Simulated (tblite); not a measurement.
# GFN2-xTB run of C3H8Si (SMILES CC(C)[SiH])

Aim: the energy change on altering one bond length of C3H8Si at GFN2-xTB, from 2 runs. Input form: a Python script.

The results are computed with tblite 0.8.0.

18 further runs of the same task are left out: 18 set aside as unsound or not needed.

## 1. The structure to begin with

C3H8Si has 12 atoms, charge 0, and is taken as a singlet. SMILES: `CC(C)[SiH]`. Geometry: relaxed at PBE0-D4/def2-TZVP. This is one conformer, not always the lowest.

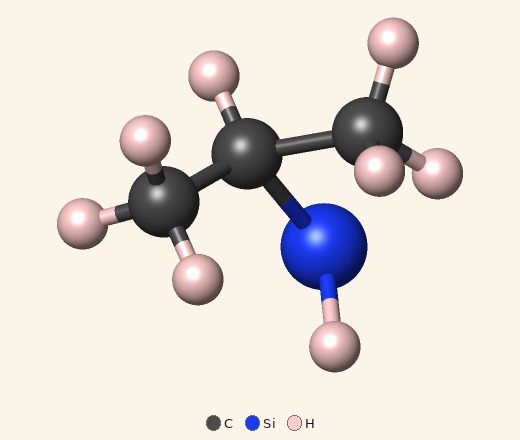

The structure, seen from a chosen angle (carbon dark grey, silicon blue, hydrogen pink).

## 2. Energy and forces at GFN2-xTB

File geom.xyz:

```xyz
12
start geometry
C     -0.253100     0.907000    -1.062800
C      0.097600    -0.436300    -0.460200
C      0.789900    -0.357500     0.904100
Si    -1.169000    -1.505700     0.467600
H     -0.840100     0.787500    -1.976500
H     -0.850600     1.498900    -0.364400
H      0.640200     1.486400    -1.322400
H      0.694200    -1.034400    -1.150400
H      0.750400     0.645900     1.325000
H      0.284700    -1.010900     1.698600
H      1.807500    -0.747500     0.908500
H     -1.874800    -0.288600     1.067000
```

File script.py:

```python
# GFN2-xTB energy and gradient
import json
import numpy as np
from tblite.interface import Calculator
from tblite.interface import symbols_to_numbers

symbols = list(map(str, np.loadtxt("geom.xyz", skiprows=2, usecols=0, dtype=str, ndmin=1)))
numbers = np.array(symbols_to_numbers(symbols))
positions = np.loadtxt("geom.xyz", skiprows=2, usecols=(1, 2, 3), ndmin=2) / 0.529177210903

tb = Calculator("GFN2-xTB", numbers, positions, charge=0, uhf=0)
tb.set("verbosity", 0)
tb.set("accuracy", 0.1)
tb.add("spin-polarization", 1.0)
res = tb.singlepoint()

print(f"total energy: {res.get('energy') * 2625.4996:.8f} kJ/mol")
eps = np.atleast_2d(res.get("orbital-energies")) * 27.211386
occ = np.atleast_2d(res.get("orbital-occupations"))
filled = occ.sum(axis=0) if eps.shape[0] == 1 else occ[0]
homo = np.nonzero(filled > 0.5)[0].max()
print("  MO   occupation   energy/eV")
for i in range(max(0, homo - 4), min(eps.shape[1], homo + 5)):
    print(f"{i + 1:4d} {filled[i]:10.4f} {eps[0, i]:12.4f}")
mu = res.get("dipole") * 2.541746
print(f"dipole: {np.linalg.norm(mu):.4f} D, components " + " ".join(f"{c:.4f}" for c in mu))
q = res.get("charges")
g = res.get("gradient")
print("atom     charge      dE/dx        dE/dy        dE/dz   (Eh/bohr)")
for i, s in enumerate(symbols):
    print(f"{s:<2}{i + 1:<3} {q[i]:9.4f} {g[i, 0]:12.7f} {g[i, 1]:12.7f} {g[i, 2]:12.7f}")
print(f"gradient norm {np.linalg.norm(g):.6f} Eh/bohr")
out = {k: np.asarray(res.get(k)).tolist() for k in ("energy", "gradient", "charges", "dipole", "orbital-energies", "orbital-occupations")}
out.update(symbols=symbols, positions=(positions * 0.529177210903).tolist())
json.dump(out, open("results.json", "w"))
```

Launch:

```bash
$ python script.py
```

What it wrote:

```text
total energy: -31845.71081958 kJ/mol
  MO   occupation   energy/eV
   8     1.0000     -12.3592
   9     1.0000     -11.9413
  10     1.0000     -11.6524
  11     1.0000      -9.9799
  12     1.0000      -8.7100
  13     0.0000      -5.8477
  14     0.0000      -4.8425
  15     0.0000      -2.9247
  16     0.0000      -1.7560
dipole: 0.8623 D, components 0.5091 0.5862 0.3751
atom     charge      dE/dx        dE/dy        dE/dz   (Eh/bohr)
C 1     -0.0856    0.0008240   -0.0039928    0.0006159
C 2     -0.1158   -0.0005768    0.0114904   -0.0095176
C 3     -0.0794   -0.0122399   -0.0005739   -0.0188794
Si4      0.3250    0.0351100    0.0011860    0.0106294
H 5      0.0176   -0.0010674    0.0016615   -0.0014396
H 6      0.0238   -0.0014385    0.0007288    0.0011675
H 7      0.0154    0.0013892    0.0020843   -0.0017470
H 8     -0.0130   -0.0028681   -0.0039413    0.0017824
H 9      0.0261   -0.0040899   -0.0003747    0.0030015
H 10    -0.0129   -0.0131033   -0.0119181    0.0092253
H 11     0.0114   -0.0017010   -0.0053957    0.0033261
H 12    -0.1127   -0.0002384    0.0090454    0.0018356
gradient norm 0.051893 Eh/bohr
```

It took 0.16 s on 1 thread of Intel Xeon at 2.70GHz, shared host.

## 3. The distorted shape

File script.py:

```python
import json
import numpy as np
from tblite.interface import Calculator

symbols = ["C", "C", "C", "Si", "H", "H", "H", "H", "H", "H", "H", "H"]
numbers = np.array([6, 6, 6, 14, 1, 1, 1, 1, 1, 1, 1, 1])
positions = np.array([  # bohr
    [-0.078153, 1.023976, -2.348217],
    [0.584574, -1.514493, -1.209468],
    [1.892831, -1.365582, 1.368685],
    [-1.808954, -3.535366, 0.543820],
    [-1.187423, 0.798154, -4.074860],
    [-1.207265, 2.142505, -1.028432],
    [1.609939, 2.118884, -2.838790],
    [1.711984, -2.644738, -2.513757],
    [1.818187, 0.530569, 2.164071],
    [0.938141, -2.600329, 2.870073],
    [3.815816, -2.102575, 1.377000],
    [-3.542859, -0.545375, 2.016338],
])

calculator = Calculator("GFN2-xTB", numbers, positions, charge=0, uhf=0)
calculator.set("accuracy", 0.1)
calculator.add("spin-polarization", 1.0)
res = calculator.singlepoint()

print(f"total energy: {res.get('energy') * 627.5095:.8f} kcal/mol")
eps = np.atleast_2d(res.get("orbital-energies")) * 27.211386
occ = np.atleast_2d(res.get("orbital-occupations"))
filled = occ.sum(axis=0) if eps.shape[0] == 1 else occ[0]
homo = np.nonzero(filled > 0.5)[0].max()
print(f"HOMO {eps[0, homo]:.4f} eV")
if homo + 1 < eps.shape[1]:
    print(f"LUMO {eps[0, homo + 1]:.4f} eV, gap {eps[0, homo + 1] - eps[0, homo]:.4f} eV")
mu = res.get("dipole") * 2.541746
print(f"|mu|: {np.linalg.norm(mu):.4f} D, components " + " ".join(f"{c:.4f}" for c in mu))
q = res.get("charges")
g = res.get("gradient")
print("atom     charge      dE/dx        dE/dy        dE/dz   (Eh/bohr)")
for i, s in enumerate(symbols):
    print(f"{s:<2}{i + 1:<3} {q[i]:9.4f} {g[i, 0]:12.7f} {g[i, 1]:12.7f} {g[i, 2]:12.7f}")
print(f"gradient norm {np.linalg.norm(g):.6f} Eh/bohr")
out = {k: np.asarray(res.get(k)).tolist() for k in ("energy", "gradient", "charges", "dipole", "orbital-energies", "orbital-occupations")}
out.update(symbols=symbols, positions=(positions * 0.529177210903).tolist())
json.dump(out, open("results.json", "w"))
```

Launch:

```bash
$ python script.py
```

What it wrote:

```text
------------------------------------------------------------
  cycle        total energy    energy error   density error
------------------------------------------------------------
      1     -12.03070867591  -1.2182686E+01   1.7715615E-01
      2     -12.09571004036  -6.5001364E-02   1.2523478E-01
      3     -12.09908427097  -3.3742306E-03   9.1748097E-02
      4     -12.09788230279   1.2019682E-03   4.0975946E-02
      5     -12.09650188133   1.3804215E-03   2.5834678E-02
      6     -12.10526318638  -8.7613050E-03   1.0125409E-02
      7     -12.10522791866   3.5267715E-05   4.6308469E-03
      8     -12.10531262176  -8.4703099E-05   1.9271947E-03
      9     -12.10535092646  -3.8304695E-05   6.1874726E-04
     10     -12.10535251714  -1.5906873E-06   2.4474942E-04
     11     -12.10535255557  -3.8430921E-08   6.7243863E-05
     12     -12.10535256099  -5.4196523E-09   4.2331250E-05
     13     -12.10535257112  -1.0128026E-08   2.4897110E-05
     14     -12.10535257623  -5.1041091E-09   3.2033882E-06
     15     -12.10535257626  -3.4644287E-11   1.3930218E-06
------------------------------------------------------------

 total:                                   0.007 sec
total energy: -7596.22374245 kcal/mol
HOMO -8.9689 eV
LUMO -6.2044 eV, gap 2.7645 eV
|mu|: 2.0145 D, components 1.8253 -0.6671 -0.5305
atom     charge      dE/dx        dE/dy        dE/dz   (Eh/bohr)
C 1     -0.0903    0.0010959   -0.0045608    0.0010754
C 2     -0.1046    0.0019802    0.0078109   -0.0115023
C 3     -0.0860   -0.0140828   -0.0007685   -0.0204279
Si4      0.4090    0.0490893   -0.0176781    0.0013186
H 5      0.0216   -0.0010796    0.0015666   -0.0015536
H 6      0.0372   -0.0016188    0.0023221    0.0012274
H 7      0.0197    0.0011734    0.0025090   -0.0017416
H 8     -0.0028   -0.0023013   -0.0028305    0.0021219
H 9      0.0385   -0.0032681    0.0003940    0.0032605
H 10     0.0023   -0.0121832   -0.0131709    0.0087836
H 11     0.0152   -0.0026655   -0.0053635    0.0036689
H 12    -0.2597   -0.0161392    0.0297696    0.0137690
gradient norm 0.073558 Eh/bohr
```

Run time: 0.16 s. Hardware: 1 thread of Intel Xeon at 2.70GHz, shared host.

## 4. What came out

At GFN2-xTB:

```
                                                           quantity         value
                                          first shape: total energy  -12.12939 Eh
                                         first shape: dipole moment        0.86 D
                                           first shape: HOMO energy      -8.71 eV
                                           first shape: LUMO energy      -5.85 eV
                                         first shape: HOMO–LUMO gap       2.86 eV
                              first shape: largest force on an atom    1.887 eV/Å
                                      distorted shape: total energy  -12.10535 Eh
                                     distorted shape: dipole moment        2.01 D
                                       distorted shape: HOMO energy      -8.97 eV
                                       distorted shape: LUMO energy      -6.20 eV
                                     distorted shape: HOMO–LUMO gap       2.76 eV
                          distorted shape: largest force on an atom    2.684 eV/Å
energy change with the Si4–H12 bond stretched from 1.529 to 1.988 Å      0.654 eV
```

**Reading.** With the Si4–H12 bond stretched from 1.529 to 1.988 Å the energy rises by 0.65 eV (15.1 kcal/mol). The first shape isn't relaxed at this level, so the change isn't measured from a minimum. The largest force (first shape) is 1.89 eV/Å: the shape isn't a stationary point for this species at this level. Mulliken charges (first shape) run from -0.12 on C2 to +0.32 on Si4.
